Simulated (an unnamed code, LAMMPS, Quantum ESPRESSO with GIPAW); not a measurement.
# Si15H4O28: predicting 17O parameters site by site

The model is an amorphous silica with Si-H groups of 47 atoms, Si15H4O28, relaxed by DFT.

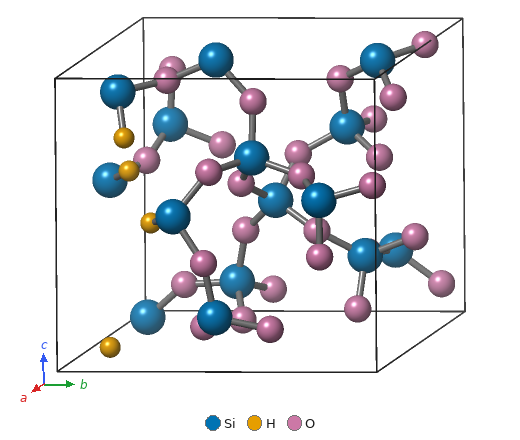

The relaxed model (silicon blue, hydrogen orange, oxygen pink). Bonds to atoms that aren't drawn are left out.

```csv
atom,surroundings,mean bond (Å),bridge angle (°)
O20,bridging Si-O-Si,1.624,143
O21,bridging Si-O-Si,1.635,147
O22,bridging Si-O-Si,1.628,146
O23,bridging Si-O-Si,1.631,131
O24,bridging Si-O-Si,1.632,132
O25,bridging Si-O-Si,1.635,148
O26,bridging Si-O-Si,1.629,135
O27,bridging Si-O-Si,1.626,138
O28,bridging Si-O-Si,1.628,137
O29,bridging Si-O-Si,1.615,168
O30,bridging Si-O-Si,1.626,149
O31,bridging Si-O-Si,1.627,145
O32,bridging Si-O-Si,1.633,131
O33,bridging Si-O-Si,1.641,135
O34,bridging Si-O-Si,1.648,129
O35,bridging Si-O-Si,1.638,123
O36,bridging Si-O-Si,1.621,123
O37,bridging Si-O-Si,1.638,149
O38,bridging Si-O-Si,1.632,159
O39,bridging Si-O-Si,1.627,155
O40,bridging Si-O-Si,1.649,124
O41,bridging Si-O-Si,1.638,128
O42,bridging Si-O-Si,1.625,159
O43,bridging Si-O-Si,1.627,130
O44,bridging Si-O-Si,1.620,149
O45,bridging Si-O-Si,1.631,148
O46,bridging Si-O-Si,1.644,138
O47,bridging Si-O-Si,1.632,131
```

Q: Estimate the NMR parameters of these atoms (PBE; GIPAW shieldings, PAW field gradients).

Shifts follow from reference lines fitted to measured solids with this functional and these files. 17O: δ = (263.5 − σ) / 1.182, zero at liquid water, fitted to 7 measured sites in Al2O3, Li2SO4·H2O, MgO, Na2Si2O5 and SiO2, with a scatter of 5.0 ppm (standard error over the points kept). Those crystals were relaxed in atoms and cell by the unnamed code on the PAW set used for this model (soft_1). The σ that goes into the line is σ_iso plus the shape term of a spherical sample, 6.9 ppm here. No line is used for 1H: its fit to 5 measured sites scatters by 1.0 ppm, over our bar.

σ_iso holds no macroscopic shape term. C_Q is for 17O.

```csv
atom,σ_iso (ppm),δ_iso (ppm),C_Q (MHz),η_Q
O20,197.8,49.8,-6.14,0.19
O21,191.3,55.3,-6.10,0.19
O22,211.0,38.6,-6.53,0.19
O23,196.8,50.6,-5.71,0.47
O24,200.0,47.9,-5.43,0.41
O25,206.8,42.2,-6.51,0.10
O26,207.6,41.5,-6.08,0.30
O27,196.0,51.3,-6.02,0.31
O28,206.3,42.6,-5.97,0.27
O29,191.4,55.2,-6.47,0.11
O30,203.8,44.7,-6.26,0.21
O31,209.8,39.6,-6.30,0.21
O32,203.2,45.3,-5.76,0.30
O33,206.2,42.7,-6.34,0.28
O34,197.8,49.8,-5.46,0.38
O35,196.0,51.3,-5.56,0.35
O36,205.8,43.0,-4.84,0.63
O37,206.8,42.1,-6.71,0.10
O38,195.7,51.5,-6.50,0.12
O39,191.8,54.9,-6.07,0.10
O40,180.6,64.4,-5.38,0.26
O41,198.8,49.0,-5.60,0.43
O42,209.5,39.9,-6.70,0.12
O43,203.4,45.1,-5.51,0.44
O44,165.8,76.9,-5.81,0.06
O45,212.6,37.3,-6.66,0.07
O46,203.2,45.2,-6.45,0.17
O47,189.1,57.2,-5.24,0.33
```

The shares of structural units belong to this one small cell, cooled at 20 K/ps, and are not those of a real glass. The Si-H groups were made from Si-F groups after the quench, so their surroundings are those of a fluorinated melt. In tests on four oxide crystals this set-up gave field gradients 4 to 9 % above those of a second PAW code at oxygen, and 6 % below at Al in corundum. The response used a single k-point, (¼, ¼, ¼). In tests on three oxide cells of about 25 atoms that left errors of 1 to 3.5 ppm on Si and Al, under 1 ppm on B, Li and H and 5 to 12 ppm on O (r.m.s., against a shifted 2×2×2 mesh); other nuclei were not tested. Spans missed by up to 10 ppm on Si and Al and by tens of ppm on O, so none are given for anions. The reference line of 17O has a scatter of 5.0 ppm.

Wall times in the study that this comes from, which may hold more runs than are used here (PBE, Si15H4O28, 47 atoms), on shared hosts:

| program | run | k-mesh | cutoff | hardware | wall time |
| --- | --- | --- | --- | --- | --- |
| unnamed code | SCF and fields at the nuclei | 2×2×2 | 420 eV | 4 threads of Arm Neoverse V1 | 32 s |

Each time is that of one step. Some steps read the files of earlier runs, which need not all be listed here.

[Logs are printed without paths, hosts, clocks, repeated set-up lines and the standing remarks that a program may print on its own settings, such as how far it seeks lower states.]

[Hosts, paths, dates, database ids (printed as entryN), source tags and the programs' standing remarks are cut or masked in the printed files.]

[Where a shifted k mesh is named, it is that of the shielding runs; field gradients and relaxations by the unnamed code can have run on the unshifted mesh.]

[This study's Quantum ESPRESSO runs used a patched development version (8.0dev).]
